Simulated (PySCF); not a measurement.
Geometry relaxation of C2H5ClOSi

- system: C2H5ClOSi
- method: PBE0-D3(BJ)/def2-SVP geometry optimisation, gas phase (PySCF 2.14.0)

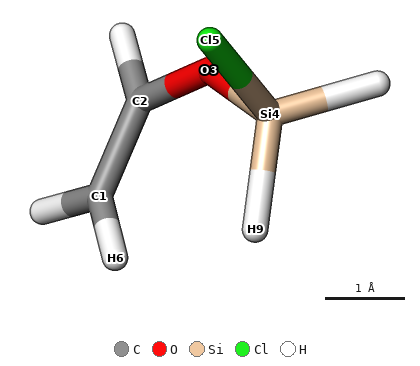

The input geometry (stick view, seen at a tilt; atoms are numbered from 1 in the order of the input). Bond lengths as drawn: Cl–Si 1.98 Å, C–C 1.31 Å, C–H 1.05 to 1.09 Å, C–O 1.33 Å, H–Si 1.43 to 1.49 Å and O–Si 1.66 Å.

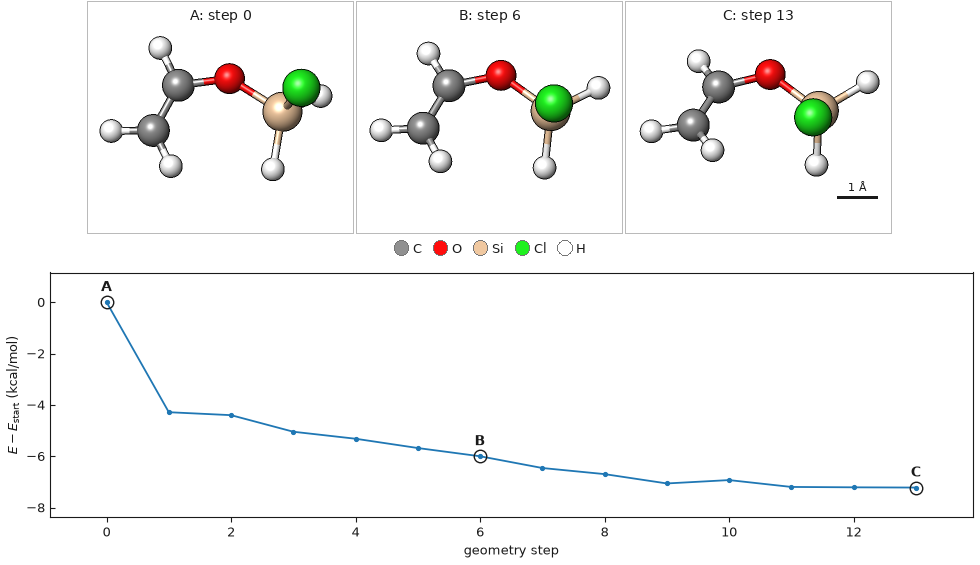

Frames of the relaxation (ball-and-stick view, seen at a tilt) above the curves, on which the letters mark them (steps are counted from 0).

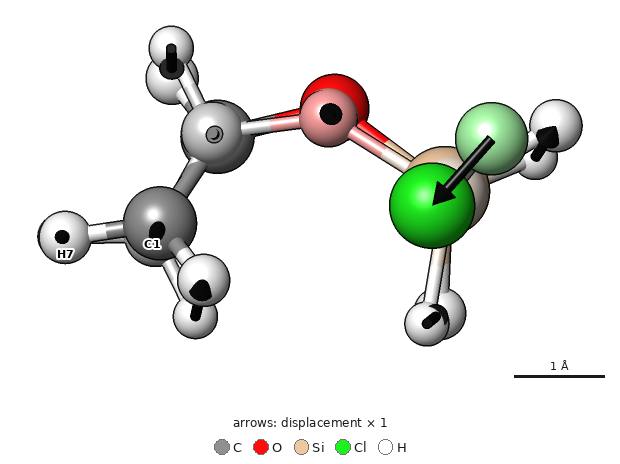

Start (faint) and end (solid) with the displacements as black arrows, at true length (ball-and-stick view, seen at a tilt). The two geometries are laid on each other by the best rigid fit. The largest move after the best rigid fit is that of Cl5, 1.00 Å. By element the largest moves are Cl 1.00 Å, H 0.94 Å, C 0.41 Å, O 0.34 Å, Si 0.18 Å. Distances before and after: Si4–Cl5 1.978 → 2.063 Å, Si4–H10 1.429 → 1.479 Å, C1–H6 1.047 → 1.093 Å, C2–O3 1.331 → 1.354 Å. Among the angles that change: C2–O3–Si4 141.0° → 128.4°, Cl5–Si4–H10 111.9° → 108.4°, O3–Si4–Cl5 107.9° → 111.4°. Over 13 geometry steps the energy falls by 7.22 kcal/mol. The largest force component goes from 1.8 to 0.02 eV/Å. (Atoms are counted from 1 in the order of the input.)

The input that produced these results follows, with the program's output.

## Input
```
{"job": {"xc": "PBE0", "basis": "def2-SVP", "d3": "d3bj", "grid": 1, "shake": 0.01, "kind": "geom"}, "charge": 0, "multiplicity": 1}
C     -1.730620     0.079360     0.239860
C     -0.916450     0.483420    -0.709350
O      0.393710     0.252800    -0.745760
Si     1.608120    -0.421930     0.159210
Cl     2.752960     1.044520     0.829680
H     -1.426180    -0.438730     1.097770
H     -2.786380     0.335920     0.163580
H     -1.219910     1.047510    -1.585620
H      1.086800    -1.171720     1.330910
H      2.288390    -1.232080    -0.801340
```

The first line tells a small driver script what to run in PySCF; the rest is the geometry in Å.

Run as:
```bash
OMP_NUM_THREADS=1 python <driver script> task.json out
```

## The program's output
```
step   0  E = -903.38562017  max force = 0.035136
step   1  E = -903.39245183  max force = 0.011421
step   2  E = -903.39263486  max force = 0.011176
step   3  E = -903.39366416  max force = 0.004899
step   4  E = -903.39409874  max force = 0.002390
step   5  E = -903.39467585  max force = 0.002615
step   6  E = -903.39518683  max force = 0.006879
step   7  E = -903.39591597  max force = 0.014589
step   8  E = -903.39629466  max force = 0.012098
step   9  E = -903.39687436  max force = 0.005736
step  10  E = -903.39666517  max force = 0.006571
step  11  E = -903.39709110  max force = 0.000705
step  12  E = -903.39711441  max force = 0.000305
step  13  E = -903.39712930  max force = 0.000382
optimisation converged
```

## Trajectory as extended XYZ (Å, eV, eV/Å), 14 frames, from step=0 to step=13
```
10
Properties=species:S:1:pos:R:3:forces:R:3 step=0 energy=-24582.37483
C    -1.7306    0.0794    0.2399   -1.7106   0.7909  -0.6119
C    -0.9164    0.4834   -0.7094    0.5297   0.1256  -0.2968
O     0.3937    0.2528   -0.7458    0.8836  -0.0780  -0.2987
Si    1.6081   -0.4219    0.1592   -1.8067  -0.5433  -0.0386
Cl    2.7530    1.0445    0.8297    1.1702   1.2897   0.6364
H    -1.4262   -0.4387    1.0978    0.6423  -0.9540   1.3998
H    -2.7864    0.3359    0.1636   -0.0925  -0.0141  -0.0123
H    -1.2199    1.0475   -1.5856   -0.3762   0.1715  -0.2133
H     1.0868   -1.1717    1.3309    0.0043  -0.0901  -0.0040
H     2.2884   -1.2321   -0.8013    0.7559  -0.6984  -0.5606
10
Properties=species:S:1:pos:R:3:forces:R:3 step=1 energy=-24582.56073
C     0.8500    3.0556    2.2499    0.2667  -0.1772   0.3981
C     1.6741    3.4210    1.2691   -0.0166   0.0548  -0.1224
O     2.9979    3.1632    1.1520   -0.1710   0.0287  -0.0265
Si    4.1913    2.5132    2.0967    0.5126   0.4790   0.1873
Cl    5.4199    4.0559    2.8367   -0.4933  -0.5873  -0.2576
H     1.1864    2.5029    3.1410   -0.0791   0.1089  -0.2551
H    -0.2026    3.3263    2.1899   -0.0577   0.0375  -0.0249
H     1.3013    3.9824    0.4046    0.0591  -0.0160   0.0012
H     3.6594    1.7523    3.2539   -0.0317   0.0190   0.0371
H     5.0092    1.6729    1.1882    0.0109   0.0526   0.0628
10
Properties=species:S:1:pos:R:3:forces:R:3 step=2 energy=-24582.56572
C     0.9285    3.0650    2.2649   -0.4334   0.1749  -0.0538
C     1.6670    3.4347    1.2194    0.1710  -0.2783   0.5747
O     2.9848    3.1597    1.1069    0.2260   0.0726  -0.5208
Si    4.1461    2.5047    2.0888    0.2562   0.3562   0.2069
Cl    5.3121    4.0370    2.8867   -0.2524  -0.2989  -0.1424
H     1.3373    2.5158    3.1179   -0.0187   0.0467  -0.0764
H    -0.1310    3.3226    2.2836   -0.0300  -0.0219   0.0270
H     1.2662    3.9835    0.3604    0.0734  -0.0286   0.0179
H     3.5613    1.7507    3.2272    0.0183  -0.0326  -0.0249
H     5.0144    1.6720    1.2264   -0.0105   0.0098  -0.0082
10
Properties=species:S:1:pos:R:3:forces:R:3 step=3 energy=-24582.59372
C     0.8974    3.0817    2.2793   -0.0475   0.0984  -0.1525
C     1.6770    3.4084    1.2479   -0.0711   0.0875   0.0581
O     2.9941    3.1473    1.1015    0.0366  -0.1274  -0.1631
Si    4.1714    2.5000    2.0707    0.0654   0.1166   0.2519
Cl    5.2850    4.0324    2.8866   -0.0248  -0.0095  -0.0006
H     1.2704    2.5416    3.1462    0.0422  -0.0745   0.1634
H    -0.1576    3.3639    2.2622    0.0671  -0.0301  -0.0189
H     1.2900    3.9480    0.3786   -0.0562   0.0177  -0.0189
H     3.5978    1.7261    3.2027    0.0001  -0.0574  -0.0592
H     5.0612    1.6966    1.2065   -0.0118  -0.0213  -0.0603
10
Properties=species:S:1:pos:R:3:forces:R:3 step=4 energy=-24582.60555
C     0.9168    3.1121    2.2951   -0.0310   0.0571  -0.0730
C     1.6782    3.3894    1.2364    0.0143   0.0608   0.0454
O     2.9960    3.1291    1.0819   -0.0189  -0.0935  -0.1229
Si    4.1704    2.4937    2.0661   -0.0085   0.0065   0.1040
Cl    5.2067    4.0304    2.9555    0.0142   0.0555   0.0523
H     1.2963    2.6270    3.1944    0.0498  -0.0322   0.0636
H    -0.1400    3.3807    2.2676    0.0074  -0.0027   0.0027
H     1.2709    3.8829    0.3481   -0.0294  -0.0132  -0.0062
H     3.5938    1.6542    3.1480   -0.0013  -0.0417  -0.0358
H     5.0977    1.7464    1.1890    0.0034   0.0034  -0.0301
10
Properties=species:S:1:pos:R:3:forces:R:3 step=5 energy=-24582.62125
C     0.9503    3.1547    2.3121    0.0627  -0.0247   0.1154
C     1.6795    3.3621    1.2161    0.1106   0.0488   0.0183
O     2.9988    3.1055    1.0497   -0.1159  -0.0529  -0.0645
Si    4.1621    2.4865    2.0640   -0.0712  -0.1151  -0.1345
Cl    5.0848    4.0233    3.0583    0.0638   0.1006   0.0924
H     1.3605    2.7477    3.2430   -0.0177   0.0377  -0.1046
H    -0.1094    3.4027    2.2889   -0.0734   0.0207   0.0242
H     1.2382    3.7878    0.3076    0.0280  -0.0505   0.0104
H     3.5820    1.5585    3.0676   -0.0116  -0.0135   0.0081
H     5.1401    1.8170    1.1747    0.0247   0.0488   0.0349
10
Properties=species:S:1:pos:R:3:forces:R:3 step=6 energy=-24582.63516
C     0.9840    3.2245    2.3452   -0.0968   0.0131   0.0098
C     1.6773    3.3225    1.2105    0.2173  -0.0346   0.0143
O     2.9928    3.0617    1.0187   -0.1140  -0.0311   0.0179
Si    4.1633    2.4668    2.0435   -0.1817  -0.3021  -0.3537
Cl    4.9273    3.9841    3.1654    0.1680   0.3204   0.3110
H     1.3888    2.9386    3.3203    0.1466  -0.0236  -0.1206
H    -0.0811    3.4423    2.3007   -0.1179   0.0722   0.0467
H     1.2009    3.6465    0.2780   -0.0025  -0.0606   0.0337
H     3.6159    1.4248    2.9495   -0.0421   0.0089   0.0199
H     5.2177    1.9340    1.1503    0.0229   0.0373   0.0211
10
Properties=species:S:1:pos:R:3:forces:R:3 step=7 energy=-24582.65500
C     1.0666    3.3093    2.3685    0.0840  -0.0300   0.3781
C     1.6729    3.2695    1.1821    0.2263  -0.1058  -0.0255
O     2.9853    3.0157    0.9442   -0.1646   0.0489   0.2540
Si    4.1270    2.4557    2.0363   -0.0462  -0.2806  -0.7502
Cl    4.6948    3.9279    3.3348    0.0355   0.1211   0.2203
H     1.5645    3.1825    3.3467   -0.0478   0.0160  -0.4398
H    -0.0056    3.4837    2.3840   -0.1731   0.0915   0.0477
H     1.1120    3.4412    0.2544    0.1076  -0.0402   0.0412
H     3.6074    1.2778    2.7774   -0.0654   0.0945   0.1212
H     5.2617    2.0827    1.1536    0.0438   0.0846   0.1529
10
Properties=species:S:1:pos:R:3:forces:R:3 step=8 energy=-24582.66530
C     1.0666    3.3068    2.3676    0.1365  -0.0112   0.3204
C     1.6707    3.2710    1.1800    0.2077  -0.0733  -0.0389
O     2.9838    3.0180    0.9429   -0.1555   0.0617   0.1909
Si    4.1259    2.4523    2.0292   -0.0734  -0.2415  -0.6221
Cl    4.6944    3.9137    3.3416    0.0439   0.1308   0.1909
H     1.5808    3.1805    3.3351   -0.0740  -0.0004  -0.3511
H    -0.0046    3.4861    2.3941   -0.1660   0.0830   0.0436
H     1.1113    3.4527    0.2531    0.1140  -0.0635   0.0423
H     3.5883    1.2896    2.7780   -0.0489   0.0341   0.1014
H     5.2695    2.0750    1.1605    0.0156   0.0802   0.1226
10
Properties=species:S:1:pos:R:3:forces:R:3 step=9 energy=-24582.68108
C     1.0995    3.3679    2.3788    0.0521   0.0528   0.0731
C     1.6625    3.2389    1.1767    0.1249  -0.0052  -0.0378
O     2.9733    2.9938    0.9213   -0.0747   0.0884   0.0694
Si    4.1160    2.4232    1.9957   -0.1184  -0.2041  -0.2949
Cl    4.5543    3.7936    3.4533    0.1124   0.2257   0.1834
H     1.6643    3.3458    3.3173   -0.0265  -0.0697  -0.1110
H     0.0287    3.5496    2.4376   -0.1155   0.0364   0.0178
H     1.0791    3.3406    0.2533    0.0608  -0.0701   0.0401
H     3.5818    1.2151    2.6689    0.0064  -0.0695   0.0269
H     5.3274    2.1774    1.1790   -0.0215   0.0152   0.0330
10
Properties=species:S:1:pos:R:3:forces:R:3 step=10 energy=-24582.67538
C     1.0514    3.3240    2.3678   -0.0037   0.0985  -0.1502
C     1.6620    3.2794    1.1827   -0.0357   0.0246   0.0076
O     2.9749    3.0342    0.9607   -0.0025   0.0185  -0.0953
Si    4.1219    2.4212    1.9931    0.0418   0.0924   0.3379
Cl    4.7318    3.8261    3.3867   -0.0785  -0.0641  -0.1262
H     1.5979    3.1861    3.2993    0.0283  -0.0060   0.1821
H    -0.0161    3.5499    2.4188    0.0630  -0.0622  -0.0054
H     1.1274    3.4522    0.2439   -0.0317   0.0060  -0.0119
H     3.5416    1.2933    2.7676    0.0378  -0.0691  -0.0767
H     5.2940    2.0795    1.1614   -0.0187  -0.0385  -0.0619
10
Properties=species:S:1:pos:R:3:forces:R:3 step=11 energy=-24582.68698
C     1.0738    3.3574    2.3751    0.0261   0.0213   0.0098
C     1.6624    3.2620    1.1822    0.0208  -0.0251  -0.0162
O     2.9737    3.0154    0.9450   -0.0230   0.0362   0.0251
Si    4.1190    2.4190    1.9973   -0.0142  -0.0128  -0.0179
Cl    4.6479    3.8149    3.4196   -0.0017   0.0106  -0.0067
H     1.6268    3.2780    3.3148   -0.0075  -0.0060  -0.0016
H     0.0015    3.5490    2.4261   -0.0065   0.0080   0.0060
H     1.1021    3.3837    0.2491    0.0078  -0.0082   0.0047
H     3.5739    1.2356    2.7109    0.0052  -0.0167  -0.0057
H     5.3058    2.1307    1.1619   -0.0070  -0.0074   0.0026
10
Properties=species:S:1:pos:R:3:forces:R:3 step=12 energy=-24582.68761
C     1.0780    3.3670    2.3794    0.0058   0.0086   0.0080
C     1.6608    3.2605    1.1846    0.0129  -0.0041  -0.0053
O     2.9712    3.0146    0.9445   -0.0083   0.0157   0.0133
Si    4.1172    2.4139    1.9930   -0.0065  -0.0091  -0.0155
Cl    4.6409    3.8053    3.4221    0.0028   0.0041  -0.0037
H     1.6340    3.2925    3.3178   -0.0018   0.0011  -0.0046
H     0.0062    3.5603    2.4335   -0.0058   0.0031   0.0052
H     1.0970    3.3746    0.2528    0.0015  -0.0046   0.0038
H     3.5764    1.2231    2.6978    0.0029  -0.0073  -0.0021
H     5.3050    2.1340    1.1566   -0.0034  -0.0074   0.0011
10
Properties=species:S:1:pos:R:3:forces:R:3 step=13 energy=-24582.68801
C     1.0835    3.3856    2.3902   -0.0094  -0.0084   0.0013
C     1.6571    3.2643    1.1924   -0.0196   0.0027   0.0029
O     2.9652    3.0173    0.9457    0.0166  -0.0020  -0.0076
Si    4.1143    2.4023    1.9813    0.0076   0.0059   0.0108
Cl    4.6454    3.7829    3.4200    0.0023  -0.0166  -0.0108
H     1.6476    3.3204    3.3239    0.0032   0.0073   0.0084
H     0.0113    3.5769    2.4514    0.0086   0.0040   0.0013
H     1.0865    3.3650    0.2634   -0.0079   0.0043  -0.0023
H     3.5771    1.2026    2.6748   -0.0016   0.0082   0.0013
H     5.2988    2.1286    1.1387    0.0002  -0.0054  -0.0053
```

## Results in brief

```csv
quantity,value
outcome,converged
total energy,−903.397129 hartree
dipole moment,1.22 D
point group,C1
hardware,"1 CPU thread, shared host"
wall time,50 s
peak memory,0.43 GiB
```

Hardware used: one thread of Arm Neoverse V2. The machine was shared with other jobs.
